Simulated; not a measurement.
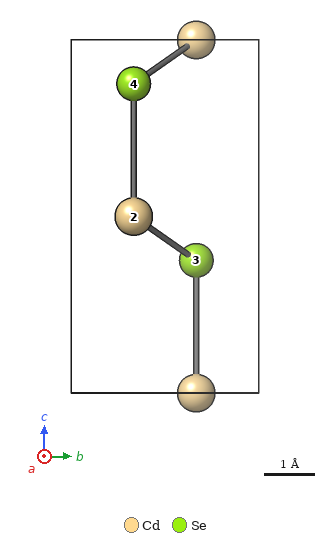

**Figure 1.** The input geometry (ball-and-stick view of the cell of the calculation, along the a axis; atoms are numbered from 1 in the order of the input).

**Run report: CdSe, band-structure calculation**

System: CdSe (P2₁, 4 atoms in the cell).
Method: DFT, PBE, plane waves, PAW, no spin polarisation.

The structure was built on a prototype by a generator. The geometry comes from this level: r2SCAN (a point of a series of strains). It belongs to a series of runs on one base structure; here: shear_xy strain -2.0%. Figures and captions count atoms from 1; the log counts them from 0 in places.

**The input**
```yaml
crystal:
  lattice:
    - [4.3407236624, -0.0434072366, 0.0]
    - [-2.2079536008, 3.7808805807, 0.0]
    - [0.0, 0.0, 7.076645984]
  atoms:
    - { symbol: Cd, position: [0.3321115303, 0.6665256145, -0.0004631244] }
    - { symbol: Cd, position: [0.6678884697, 0.3334743855, 0.4995368756] }
    - { symbol: Se, position: [0.3395685237, 0.6669046378, 0.3754631244] }
    - { symbol: Se, position: [0.6604314763, 0.3330953622, 0.8754631244] }
kpoints:
  mp_grid: { grid: [12, 12, 4] }
  band_path:
    path:
      - [0.0, 0.0, 0.0]
      - [0.5, 0.0, 0.0]
      - [0.3333333333, 0.3333333333, 0.0]
      - [0.0, 0.0, 0.5]
      - [0.5, 0.0, 0.5]
      - [0.3333333333, 0.3333333333, 0.5]
    npoints: 1
hamiltonian:
  xc: pbe
scf:
  occupations: { method: fermi_dirac, width: 0.02 }
  n_extra_bands: 5
output:
  forces: true
  stress: true
  eigenvalues: true
  write_density: true
  write_potential: true
  elf: true
  volumetric_format: npy
```

Launch command:
```bash
dft run input.yaml --threads 4 --pin off --max-ram 4608MiB --backend cpu --events-out ev --progress --plain --runs-dir out
```

**What the program printed**
```
scf.n_extra_bands = 5 over 36 filled bands (N_el = 72.0): the run solves 41 bands
Engine: dft, x86_64-unknown-linux-gnu
Pseudopotentials: kind: paw
Pseudopotential: Cd, paw, valence charge 20, recommended cutoff 420 eV (normal), Cd.paw
Pseudopotential: Se, paw, valence charge 16, recommended cutoff 420 eV (normal), Se.paw
Functional definition: PBE
  parameter kappa = 0.804
  parameter beta = 0.06672455060314922
  exchange = pbe_x(kappa = kappa, mu = beta*pi^2/3)
  correlation = pbe_c(beta = beta)
Crystal: 4 atoms, lattice volume = 115.462 Å³
Basis set: ecut = 420 eV, 2271 PW (Γ), exchange–correlation on 60×60×96 points (8 copies of the dense FFT grid, shifted against one another)
Bands: 41, of which v1, the nominal top of the filled ones, is band 36 counted from 1 (35 counted from 0)
Symmetry: 2 space group operations
Space group: P21 (ITA 4), of the structure as read, at distance tolerance 4.9e-5 Å
k-points: 222 of 576 (time reversal used)
Non-local potential: Cd, projectors of the file, l = 0: 3, l = 1: 2, l = 2: 2, l = 3: 1
Non-local potential: Se, projectors of the file, l = 0: 2, l = 1: 2, l = 2: 3, l = 3: 1
PAW form: soft (Blöchl's): semilocal exchange-correlation on the pseudo side does not see the compensation charge
PAW one-centre angular grid: Cd, 590 points (default); XC on 64 Gauss nodes
PAW one-centre angular grid: Se, 590 points (default); XC on 64 Gauss nodes
Initial density: superposition of atomic densities (neutral atoms: chi_scale 0, normalization atom), corrected by the library's trained network
Initial wavefunctions: pseudopotential atomic-orbital guess
Functional: x = pbe(κ = 0.804, μ = 0.2195149727645171), c = pbe(β = 0.06672455060314922)
SCF iter   1: F=—  HF=-27449.570422 eV  |F-HF|=—  |Δ(HF+E_count)|=         —  Δρ=9.77e-4  dr2=2.29e-3  ethr=1.77e-3  ⟨swp⟩=6.2  Hψ=32625  notcnv=0
preconditioner: auto → Resta (q_TF=auto, 2.522 Å⁻¹)  ε∞=4.6  [insulator: Δε(μ)=0.561 eV  Ē_g=10.983 eV  σ=0.020 eV  W_gap=1.00  n_scr=34 (ndim 8)  ℏωp=20.7 eV  f_vac=0.209  D(μ)=0.00/eV (n_scr^D=0)  ε∞_Penn≈4.6]
SCF iter   2: F=—  HF=-27449.571486 eV  |F-HF|=—  |Δ(HF+E_count)|=   1.06e-3  Δρ=5.47e-4  dr2=6.57e-4  ethr=3.18e-6  ⟨swp⟩=2.0  Hψ=15751  notcnv=0  defer=203
SCF iter   3: F=—  HF=-27449.571521 eV  |F-HF|=—  |Δ(HF+E_count)|=   3.57e-5  Δρ=2.20e-4  dr2=4.89e-5  ethr=9.12e-7  ⟨swp⟩=2.0  Hψ=13690  notcnv=0  defer=203
SCF iter   4: F=—  HF=-27449.571494 eV  |F-HF|=—  |Δ(HF+E_count)|=   2.70e-5  Δρ=1.07e-4  dr2=1.50e-5  ethr=6.79e-8  ⟨swp⟩=2.0  Hψ=15070  notcnv=0  defer=203
SCF iter   5: F=—  HF=-27449.571517 eV  |F-HF|=—  |Δ(HF+E_count)|=   2.21e-5  Δρ=4.06e-5  dr2=2.77e-6  ethr=2.08e-8  ⟨swp⟩=2.0  Hψ=12877  notcnv=0  defer=203
SCF iter   6: F=—  HF=-27449.571518 eV  |F-HF|=—  |Δ(HF+E_count)|=   1.63e-6  Δρ=1.24e-5  dr2=1.62e-7  ethr=3.84e-9  ⟨swp⟩=2.0  Hψ=12877  notcnv=0  defer=203
SCF iter   7: F=-27449.571519 eV  HF=-27449.571519 eV  |F-HF|=1.00e-9  |Δ(HF+E_count)|=   3.58e-7  Δρ=6.70e-6  dr2=4.37e-8  ethr=1.39e-10  ⟨swp⟩=11.4  Hψ=62514  notcnv=0
SCF 1 converged in 7 iterations: F = -27449.571519 eV  dr2 = 4.37e-8
  greatest PAW one-centre occupation: 1.000 electrons in one spin orbital (limit 2), on the Cd atom at site 1 (counted from 0), in its partial waves of l = 0
NSCF: frozen V_eff on 6 k-points
SCF converged after 7 iterations
Free energy (F): -27449.571519 eV
Harris-Foulkes:  -27449.571519 eV  (|F-HF|=1.00e-9)
Internal energy: -27449.571519 eV  (E = F + TS)
E sigma→0 (E₀):  -27449.571519 eV
Fermi energy:    7.434914 eV
--- Per-component energies (eV) ---
  E_band       = -1801.975002
  E_kinetic    = 1246.911356
  E_local      = -12894.677502  (includes V_loc(G=0)·N_el)
  E_nonlocal   = -1124.499243
  E_hartree    = 6126.204091
  E_xc         = -561.768418
  E_vxc        = -639.417554  (∫ρ·V_xc dr)
  E_paw        = -11989.493821  (= ΣΔE_a)
  E_vpaw       = -642.722703  (= ΣTr[D̂ρ^β])
  E_aug_tail   = -0.001176  (compensation charges beyond the density's cutoff)
  E_ewald      = -8252.246804
  E_smearing   = -0.000000  (= −TS)
  E_closure    = 0.000000  (closes the sum)
  Σ components = -27449.571519   (vs F -27449.571519, Δ=0.00e0)
--- Forces (eV/Å), atoms counted from 1 ---
  atom   1  Cd    -0.00007423    -0.00013236     0.00090277
  atom   2  Cd     0.00007423     0.00013236     0.00090277
  atom   3  Se     0.00069231    -0.00002435    -0.00088534
  atom   4  Se    -0.00069231     0.00002435    -0.00088534
  max |Σ_I F_I| component: 3.49e-5 eV/Å
--- Stress (GPa, compression-positive) ---
        1.414755       0.264227       0.000000
        0.264227       1.429841      -0.000000
        0.000000      -0.000000       1.488770
  P = ⅓ Tr σ = 1.4445 GPa (14.445 kbar)
--- Band table (eV; the first three rows and the last of 222) ---
  k-point 0: bands = ["-94.4688", "-94.4687", "-55.5402", "-55.5401", "-55.5380", "-55.5380", "-55.5358", "-55.5358", "-39.4878", "-39.4878", "-39.4863", "-39.4863", "-39.4848", "-39.4848", "-39.4830", "-39.4830", "-39.4813", "-39.4812", "-5.3438", "-4.9874", "-0.7249", "-0.7218", "-0.7160", "-0.6595", "-0.6519", "-0.4130", "-0.4107", "-0.3551", "-0.3525", "-0.1015", "2.8869", "6.3273", "6.4375", "7.0686", "7.0760", "7.1444", "7.7204", "9.2834", "12.8988", "13.0667", "13.2645"]
  k-point 1: bands = ["-94.4688", "-94.4687", "-55.5401", "-55.5401", "-55.5380", "-55.5380", "-55.5358", "-55.5358", "-39.4878", "-39.4878", "-39.4863", "-39.4863", "-39.4848", "-39.4848", "-39.4830", "-39.4830", "-39.4813", "-39.4812", "-5.2913", "-5.0388", "-0.7149", "-0.7086", "-0.6839", "-0.6707", "-0.6633", "-0.4028", "-0.4005", "-0.3616", "-0.3592", "-0.2733", "3.3794", "5.8989", "6.4291", "6.5351", "6.9566", "7.0335", "8.7675", "9.3732", "12.8331", "12.9988", "13.1417"]
  k-point 2: bands = ["-94.4688", "-94.4688", "-55.5401", "-55.5401", "-55.5380", "-55.5380", "-55.5358", "-55.5358", "-39.4878", "-39.4878", "-39.4863", "-39.4863", "-39.4848", "-39.4848", "-39.4830", "-39.4830", "-39.4813", "-39.4813", "-5.1646", "-5.1646", "-0.6951", "-0.6951", "-0.6881", "-0.6881", "-0.5353", "-0.5353", "-0.3802", "-0.3802", "-0.3780", "-0.3780", "4.5199", "4.5199", "6.6836", "6.6836", "6.7772", "6.7772", "9.4324", "9.4324", "12.9119", "12.9119", "13.3288"]
  k-point 221: bands = ["-94.4687", "-94.4687", "-55.5402", "-55.5402", "-55.5380", "-55.5380", "-55.5359", "-55.5359", "-39.4878", "-39.4878", "-39.4863", "-39.4863", "-39.4848", "-39.4848", "-39.4830", "-39.4830", "-39.4812", "-39.4812", "-4.9351", "-4.9351", "-0.6171", "-0.6171", "-0.5682", "-0.5682", "-0.4304", "-0.4304", "-0.3565", "-0.3565", "-0.0942", "-0.0942", "2.9978", "2.9978", "5.8167", "5.8167", "5.8936", "5.8936", "10.0580", "10.0580", "12.0083", "12.0083", "14.7555"]
```

**File rho_z.tsv**
```
# z_ang	rho[e/angstrom^3]
# format = dft-planar-average/11
# lattice	4.340723662	-0.043407237	0.000000000
# lattice	-2.207953601	3.780880581	0.000000000
# lattice	0.000000000	0.000000000	7.076645984
# sites	4
# site	48	-0.030053252	2.505637709	-0.003277367
# site	48	2.162823314	1.231835635	3.535045625
# site	34	0.001478629	2.506747063	2.657019611
# site	34	2.131291432	1.230726281	6.195342603
0.000000	1.380965e0
0.147430	1.235931e0
0.294860	9.420619e-1
0.442290	6.151415e-1
0.589720	3.527307e-1
0.737151	1.911688e-1
0.884581	1.113933e-1
1.032011	7.773242e-2
1.179441	6.599886e-2
1.326871	6.687080e-2
1.474301	7.688562e-2
1.621731	9.607307e-2
1.769161	1.246345e-1
1.916592	1.672168e-1
2.064022	2.462622e-1
2.211452	4.083854e-1
2.358882	7.044786e-1
2.506312	1.080038e0
2.653742	1.301646e0
2.801172	1.221437e0
2.948602	1.031566e0
3.096033	9.964900e-1
3.243463	1.144362e0
3.390893	1.326499e0
3.538323	1.380965e0
3.685753	1.235931e0
3.833183	9.420619e-1
3.980613	6.151415e-1
4.128043	3.527307e-1
4.275474	1.911688e-1
4.422904	1.113933e-1
4.570334	7.773242e-2
4.717764	6.599886e-2
4.865194	6.687080e-2
5.012624	7.688562e-2
5.160054	9.607307e-2
5.307484	1.246345e-1
5.454915	1.672168e-1
5.602345	2.462622e-1
5.749775	4.083854e-1
5.897205	7.044786e-1
6.044635	1.080038e0
6.192065	1.301646e0
6.339495	1.221437e0
6.486925	1.031566e0
6.634356	9.964900e-1
6.781786	1.144362e0
6.929216	1.326499e0
```

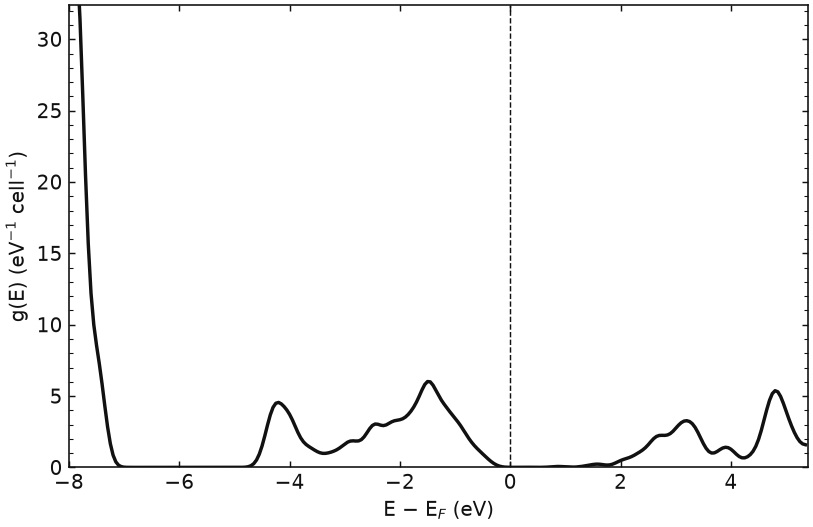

**Figure 2.** Density of states (the curve is built from the levels of the k mesh with Gaussians 0.3 eV wide, which also blur the band edges), with energies from the Fermi level. Small ripples come from the finite k-point mesh.

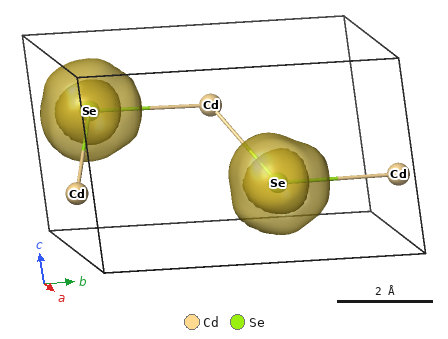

**Figure 3.** Isosurface of the ELF at 0.75 (yellow), seen slightly off an axis. Core shells and regions of very low density are left out. Sticks mark near contacts. The outline is the cell set on symmetry axes. Values along the shortest contacts: Cd–Se (2.65 Å): the ELF is about 0.40 at the midpoint. The fields are those of the smooth PAW valence density.

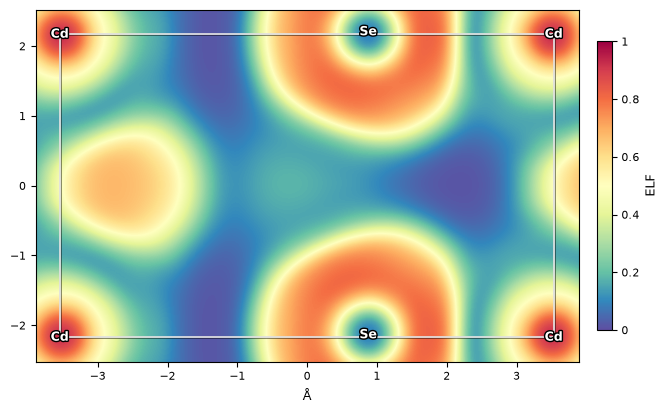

**Figure 4.** Electron localisation function on the (100) plane of the conventional cell. The section cuts through Cd and Se sites. Cd–Se (2.66 Å): the ELF peaks at about 0.80 in the valence shell of Se, 0.9 Å from its nucleus, and drops to about 0.15 between the two atoms. The strong features right at Cd lie inside the PAW spheres (semicore, d or f shells) and say nothing about bonding.

**Key numbers**

```csv
quantity,value
outcome,converged
space group (tolerance 0.01 Å),P2₁ (4)
electrons treated,72
free energy,−27449.5715 eV
Fermi energy,7.435 eV
band gap,0.58 eV
pressure,1.44 GPa
largest force (length of the vector),0.001 eV/Å
hardware,"4 threads of Intel Xeon @ 2.50GHz (Skylake/Cascade Lake), 189 GiB of memory available, shared host"
wall time,63 s (CPU time 3.8 min)
peak memory,0.95 GiB
```
